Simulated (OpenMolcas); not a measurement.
**A workflow on BCl (SMILES [B]Cl)**

Aim: the energy (UHF/STO-3G), then the energy (CASSCF(2,2)/STO-3G), then the energy (CASPT2(2,2)/STO-3G), then the energy (SC-NEVPT2(2,2)/STO-3G), then the energy (MRCI(2,2)/STO-3G) of BCl. 

Program for the calculation: OpenMolcas 26.06.

3 further runs of the same task are left out: 1 for a known fault of the program, 2 set aside as unsound or not needed.

## Step 1: The structure to begin with

BCl: 2 atoms, total charge 0, spin state singlet. SMILES: `[B]Cl`. The B1–Cl2 distance was set to 3.157 Å, away from the relaxed value.

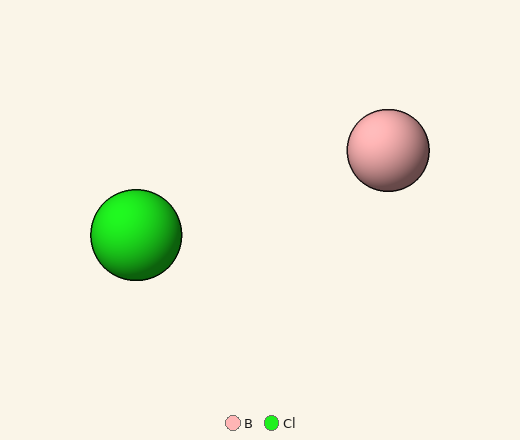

The structure, seen from a chosen angle (boron pink, chlorine green).

## Step 2: The energy at UHF/STO-3G (run 1)

File step1.inp:

```
&GATEWAY
 BasLib=$CurrDir
 Coord
 2
 angstrom
 B        0.000000       0.000000      -1.578570
 Cl       0.000000       0.000000       1.578530
 Basis=STO-3G
 Group=NoSym

&SEWARD

&SCF
 UHF
 Scramble=0.25
 PrOrbitals=1 1
```

The basis set STO-3G is read from a file made from the Basis Set Exchange's data (not shown).

Run with:

```sh
$ export MOLCAS_MEM=1860
$ pymolcas step1.inp > step1.log
```

The log of the run:

```text
--- Start Module: gateway ---
[...]
--- Stop Module: gateway /rc=_RC_ALL_IS_WELL_ ---
--- Start Module: seward ---
[...]
      Basis functions           14
--- Stop Module: seward /rc=_RC_ALL_IS_WELL_ ---
--- Start Module: scf ---
[...]
       Convergence after  32 Iterations
[...]
::    Total SCF energy                               -478.7018864887
[...]
      Total spin, S                                     0.5544945562
[...]
      Total electronic charge=   22.000000
      Total            charge=   -0.000000
[...]
      Dipole Moment (debye):
      Origin of the operator (angstrom)=    0.0000    0.0000    0.8226
                   X= -4.6249E-06               Y= -6.2417E-07               Z= -1.6171E+00           Total=  1.6171E+00
      Quadrupole Moment (debye*angstrom):
[...]
--- Stop Module: scf /rc=_RC_ALL_IS_WELL_ ---
[...]
```

Run time: 2 s. Hardware: 1 thread of Arm Neoverse V2, shared host; peak memory 0.37 GiB.

## Step 3: The energy at CASSCF(2,2)/STO-3G (run 2)

File step2.inp:

```
* BCl CASSCF
&GATEWAY
BasLib=$CurrDir
Coord
2
angstrom
B        0.000000       0.000000      -1.578570
Cl       0.000000       0.000000       1.578530
Basis=STO-3G
Group=NoSym
&SEWARD
&RASSCF
FileOrb=$CurrDir/step1.UnaOrb
Spin=1
Nactel=2 0 0
Inactive=10
Ras2=2
OrbListing=Nothing
OrbAppear=Compact
```

The basis set STO-3G is read from a file made from the Basis Set Exchange's data (not shown).

Run with:

```sh
$ export MOLCAS_MEM=1860
$ pymolcas step2.inp > step2.log
```

The log of the run:

```text
--- Start Module: gateway ---
[...]
--- Stop Module: gateway /rc=_RC_ALL_IS_WELL_ ---
--- Start Module: seward ---
[...]
      Basis functions           14
--- Stop Module: seward /rc=_RC_ALL_IS_WELL_ ---
--- Start Module: rasscf ---
[...]
      Number of active orbitals                  2
[...]
      Spin quantum number                      0.0
[...]
      Active orbitals                            2
[...]
      Number of CSFs                             3
[...]
      Number of root(s) required                 1
[...]
      Convergence after  7 iterations
[...]
      printout of CI-coefficients larger than  0.05 for root  1
      energy=    -478.711795
      conf/sym  11     Coeff  Weight
             1  20  -0.89531 0.80158
             3  02   0.44544 0.19842
      Natural orbitals and occupation numbers for root  1
      sym 1:   1.603166   0.396834
      ************************************************************************************************************************
      *                                                    Final results                                                     *
[...]
::    RASSCF root number  1 Total energy:   -478.71179502
[...]
      Total electronic charge=   22.000000
      Total            charge=   -0.000000
[...]
      Dipole Moment (debye):
      Origin of the operator (angstrom)=    0.0000    0.0000    0.8226
                   X=  2.3078E-07               Y=  2.4151E-06               Z= -2.2564E+00           Total=  2.2564E+00
      Quadrupole Moment (debye*angstrom):
[...]
--- Stop Module: rasscf /rc=_RC_ALL_IS_WELL_ ---
[...]
```

Wall time 1.5 s (1 thread of Arm Neoverse V2, shared host); peak memory 0.37 GiB.

## Step 4: A single-point energy at CASPT2(2,2)/STO-3G (run 3)

File step3.inp:

```
* BCl CASPT2
>>> EXPORT MOLCAS_PRINT=2

&gateway
 baslib = $CurrDir
 coord
 2
 angstrom
 B        0.000000       0.000000      -1.578570
 Cl       0.000000       0.000000       1.578530
 basis = STO-3G
 group = NoSym

&seward

&rasscf
 fileorb = $CurrDir/step2.RasOrb
 spin = 1
 nactel = 2 0 0
 inactive = 10
 ras2 = 2
 orblisting = Nothing
 orbappear = Compact

&caspt2
 imaginary = 0.1
 frozen = 6
```

The basis set STO-3G is read from a file made from the Basis Set Exchange's data (not shown).

Run with:

```sh
$ export MOLCAS_MEM=1860
$ pymolcas step3.inp > step3.log
```

The log of the run:

```text
--- Start Module: gateway ---
[...]
--- Stop Module: gateway /rc=_RC_ALL_IS_WELL_ ---
[...]
      Basis functions           14
[...]
--- Start Module: rasscf ---
[...]
      Number of active orbitals                  2
[...]
      Spin quantum number                      0.0
[...]
      Active orbitals                            2
[...]
      Number of CSFs                             3
[...]
      Number of root(s) required                 1
[...]
      Convergence after  4 iterations
[...]
      printout of CI-coefficients larger than  0.05 for root  1
      energy=    -478.711795
      conf/sym  11     Coeff  Weight
             1  20  -0.89531 0.80158
             3  02   0.44544 0.19842
      Natural orbitals and occupation numbers for root  1
      sym 1:   1.603166   0.396834
      ************************************************************************************************************************
      *                                                    Final results                                                     *
[...]
::    RASSCF root number  1 Total energy:   -478.71179502
[...]
      Total electronic charge=   22.000000
      Total            charge=   -0.000000
[...]
      Dipole Moment (debye):
      Origin of the operator (angstrom)=    0.0000    0.0000    0.8226
                   X=  1.7585E-07               Y=  2.1164E-06               Z= -2.2564E+00           Total=  2.2564E+00
      Quadrupole Moment (debye*angstrom):
[...]
--- Stop Module: rasscf /rc=_RC_ALL_IS_WELL_ ---
--- Start Module: caspt2 ---
[...]
 ###    WARNING: User changed nr of frozen orbitals.                         ###
 ###############################################################################
[...]
      E2 (Variational):          -0.0206422928
      Total energy:            -478.7324373171
[...]
      Reference weight:           0.98450
[...]
::    CASPT2 Root  1     Total energy:   -478.73243732
[...]
--- Stop Module: caspt2 /rc=_RC_ALL_IS_WELL_ ---
[...]
```

Run time: 1.5 s. Hardware: 1 thread of Arm Neoverse V2, shared host; peak memory 0.37 GiB.

## Step 5: A single-point energy at SC-NEVPT2(2,2)/STO-3G (run 4)

File step4.inp:

```
&gateway
 baslib = $CurrDir
 coord
 2
 angstrom
 B        0.000000       0.000000      -1.578570
 Cl       0.000000       0.000000       1.578530
 basis = STO-3G
 group = NoSym

&seward

&rasscf
 fileorb = $CurrDir/step2.RasOrb
 spin = 1
 nactel = 2 0 0
 inactive = 10
 ras2 = 2
 orblisting = Nothing
 orbappear = Compact

&caspt2
 sc-nevpt2
 frozen = 6
```

The basis set STO-3G is read from a file made from the Basis Set Exchange's data (not shown).

Run with:

```sh
$ export MOLCAS_MEM=1860
$ pymolcas step4.inp > step4.log
```

The log of the run:

```text
--- Start Module: gateway ---
[...]
--- Stop Module: gateway /rc=_RC_ALL_IS_WELL_ ---
[...]
      Basis functions           14
[...]
--- Start Module: rasscf ---
[...]
      Number of active orbitals                  2
[...]
      Spin quantum number                      0.0
[...]
      Active orbitals                            2
[...]
      Number of CSFs                             3
[...]
      Number of root(s) required                 1
[...]
      Convergence after  4 iterations
[...]
      printout of CI-coefficients larger than  0.05 for root  1
      energy=    -478.711795
      conf/sym  11     Coeff  Weight
             1  20  -0.89531 0.80158
             3  02   0.44544 0.19842
      Natural orbitals and occupation numbers for root  1
      sym 1:   1.603166   0.396834
      ************************************************************************************************************************
      *                                                    Final results                                                     *
[...]
::    RASSCF root number  1 Total energy:   -478.71179502
[...]
      Total electronic charge=   22.000000
      Total            charge=   -0.000000
[...]
      Dipole Moment (debye):
      Origin of the operator (angstrom)=    0.0000    0.0000    0.8226
                   X=  1.7585E-07               Y=  2.1164E-06               Z= -2.2564E+00           Total=  2.2564E+00
      Quadrupole Moment (debye*angstrom):
[...]
--- Stop Module: rasscf /rc=_RC_ALL_IS_WELL_ ---
--- Start Module: caspt2 ---
[...]
 ###    WARNING: User changed nr of frozen orbitals.                         ###
 ###############################################################################
[...]
      E2 (Variational):          -0.0198602247
[...]
      E2 (Variational):          -0.0198560029
      Total energy:            -478.7316510272
[...]
      Reference weight:           0.98561
[...]
::    SC-NEVPT2 Root  1     Total energy:   -478.73165103
[...]
--- Stop Module: caspt2 /rc=_RC_ALL_IS_WELL_ ---
[...]
```

Wall time 1.5 s (1 thread of Arm Neoverse V2, shared host); peak memory 0.37 GiB.

## Step 6: The energy at MRCI(2,2)/STO-3G (run 5)

File step5.input:

```
* BCl MRCI
&GATEWAY
BasLib=$CurrDir
Coord
2
angstrom
B        0.000000       0.000000      -1.578570
Cl       0.000000       0.000000       1.578530
Basis=STO-3G
Group=NoSym
&SEWARD
&RASSCF
FileOrb=$CurrDir/step2.RasOrb
Spin=1
Nactel=2 0 0
Inactive=10
Ras2=2
OrbListing=Nothing
OrbAppear=Compact
&MOTRA
LumOrb
Frozen=6
&GUGA
Electrons=10
Spin=1
Inactive=4
Active=2
CIAll=1
&MRCI
SDCI
```

The basis set STO-3G is read from a file made from the Basis Set Exchange's data (not shown).

Run with:

```sh
$ export MOLCAS_MEM=1860
$ pymolcas step5.input > step5.log
```

The log of the run:

```text
--- Start Module: gateway ---
[...]
--- Stop Module: gateway /rc=_RC_ALL_IS_WELL_ ---
[...]
      Basis functions           14
[...]
      Number of active orbitals                  2
[...]
      Spin quantum number                      0.0
[...]
      Active orbitals                            2
[...]
      Number of CSFs                             3
[...]
      Number of root(s) required                 1
[...]
      Convergence after  4 iterations
[...]
      printout of CI-coefficients larger than  0.05 for root  1
      energy=    -478.711795
      conf/sym  11     Coeff  Weight
             1  20  -0.89531 0.80158
             3  02   0.44544 0.19842
      Natural orbitals and occupation numbers for root  1
      sym 1:   1.603166   0.396834
      ************************************************************************************************************************
      *                                                    Final results                                                     *
[...]
::    RASSCF root number  1 Total energy:   -478.71179502
[...]
      Dipole Moment (debye):
      Origin of the operator (angstrom)=    0.0000    0.0000    0.8226
                   X=  1.7585E-07               Y=  2.1164E-06               Z= -2.2564E+00           Total=  2.2564E+00
      Quadrupole Moment (debye*angstrom):
[...]
      *** WARNING: Default frozen orbitals is overwritten by user input.
      *** Default values:   6
[...]
--- Start Module: guga ---
[...]
--- Stop Module: guga /rc=_RC_ALL_IS_WELL_ ---
--- Start Module: mrci ---
[...]
       (But an ACPF correction will be computed)
       USE THE DEFAULT ACPF G-VALUE GFAC=  0.20000000000000001
[...]
                      CI ENERGY:  -478.75503640
[...]
                ACPF CORRECTION:    -0.00264553
[...]
      Total electronic charge=   22.000000
      Total            charge=   -0.000000
[...]
     ACPF CORRECTION:     -0.00264553
[...]
  CI State   1     Total energy:   -478.75503640     QDav:     -0.00335827     QACPF:     -0.00264553
[...]
--- Stop Module: mrci /rc=_RC_ALL_IS_WELL_ ---
[...]
```

Run time: 1.6 s. Hardware: 1 thread of Arm Neoverse V2, shared host; peak memory 0.37 GiB.

## Step 7: What came out

```
                                                    quantity          value
                             run 1, UHF/STO-3G: total energy  -478.70189 Eh
                            run 1, UHF/STO-3G: dipole moment         1.62 D
                              run 1, UHF/STO-3G: HOMO energy       -5.96 eV
                              run 1, UHF/STO-3G: LUMO energy        2.27 eV
                            run 1, UHF/STO-3G: HOMO–LUMO gap        8.23 eV
                                     run 1, UHF/STO-3G: ⟨S²⟩          0.862
                     run 2, CASSCF(2,2)/STO-3G: total energy  -478.71180 Eh
   run 2, CASSCF(2,2)/STO-3G: dipole moment (CASSCF density)         2.26 D
                     run 3, CASPT2(2,2)/STO-3G: total energy  -478.73244 Eh
   run 3, CASPT2(2,2)/STO-3G: dipole moment (CASSCF density)         2.26 D
                  run 4, SC-NEVPT2(2,2)/STO-3G: total energy  -478.73165 Eh
run 4, SC-NEVPT2(2,2)/STO-3G: dipole moment (CASSCF density)         2.26 D
                       run 5, MRCI(2,2)/STO-3G: total energy  -478.75504 Eh
     run 5, MRCI(2,2)/STO-3G: dipole moment (CASSCF density)         2.26 D
```

In words: ⟨S²⟩ (run 1, UHF/STO-3G) is 0.86 where a pure singlet has 0.00: the reference is spin-contaminated.
